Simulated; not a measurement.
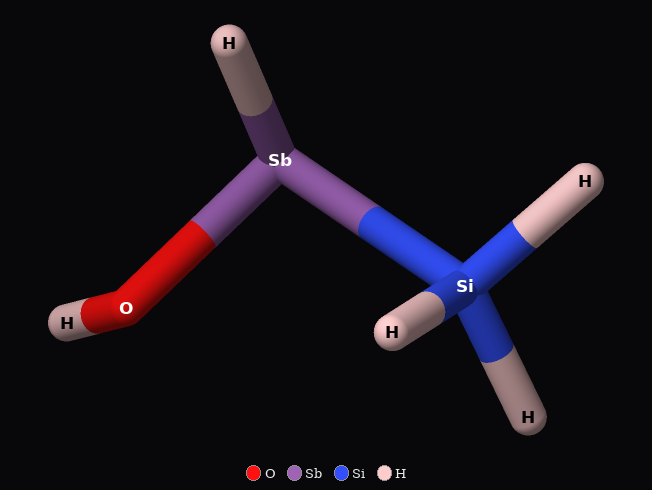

The structure as it stands in the input.

Input:

```yaml
crystal:
  periodic: [false, false, false]
  atoms:
    - {symbol: O, position_ang: [-1.806337, 0.566414, -0.809762]}
    - {symbol: Sb, position_ang: [0.105558, 0.580520, -1.339041]}
    - {symbol: Si, position_ang: [0.807251, -0.748645, 0.758316]}
    - {symbol: H, position_ang: [-2.356795, 0.529478, -1.595762]}
    - {symbol: H, position_ang: [0.475723, 2.052368, -0.535955]}
    - {symbol: H, position_ang: [0.101378, -0.242487, 1.962490]}
    - {symbol: H, position_ang: [2.277991, -0.607850, 0.942347]}
    - {symbol: H, position_ang: [0.487531, -2.186897, 0.561567]}
basis:
  gaussian: {orbitals: def2-SVP}
hamiltonian: {xc: {name: PBE}, dispersion: d4}
md: {timestep: 1 fs, n_steps: 50, ensemble: nvt_langevin, temperature: 1500, initial_velocities: maxwell_boltzmann, friction: 0.01, seed: 737}
```

Command:

```sh
dft run in.yaml --threads 2 --pin off --events-out ev --progress --plain --max-ram 4352MiB
```

Output (its end):

```
mean field -16531.73672984 eV, -607.5301192082 hartree, gradient 1.6e-5 eV, S^2 0.000000; 1 other end points of the search recorded, 0 dependent functions left out
the calculation of the forces begins
reference -16531.73676418 eV, -607.5301204698 hartree; 25, 25 occupied and 58, 58 virtual orbitals, 945 factors
md step    50: t =    50.00 fs  T =  1305.4 K  F+E_penalty+E_count = -16531.90314871 eV  E_kin = 1.349904 eV  (28 SCF iters, 5 dispersion substeps)
Total energy: -16531.90318304 eV, -607.5362362503 hartree
Atom 0 at    -1.861965     0.966111    -1.176980 Å, force    -1.934584     1.104833     0.135234 eV/Å
Atom 1 at     0.034156     0.583957    -1.404818 Å, force     2.273045    -0.510154    -0.021267 eV/Å
Atom 2 at     0.393245    -1.043900     0.748900 Å, force    -1.361645     1.123269     0.599150 eV/Å
Atom 3 at    -1.818123     1.959877    -1.077830 Å, force    -0.450829    -1.035571     0.082410 eV/Å
Atom 4 at     0.248870     1.919325    -0.296467 Å, force     0.665409     0.039544    -0.081917 eV/Å
Atom 5 at    -0.370971    -0.111831     1.785835 Å, force     1.140963    -0.561064    -0.239470 eV/Å
Atom 6 at     1.528721    -1.948921     1.165405 Å, force     0.352891     0.577259     0.033923 eV/Å
Atom 7 at    -0.680906    -2.035743     0.732568 Å, force    -0.685250    -0.738116    -0.508063 eV/Å
Dipole moment:     0.310363     0.259335    -0.184359 e Å
```

The calculation finished and met its thresholds.

The run behind this (8 atoms in its input) took 67 s on 2 threads of Arm Neoverse V1. The host was shared, so the time is rough. The program was a development build.
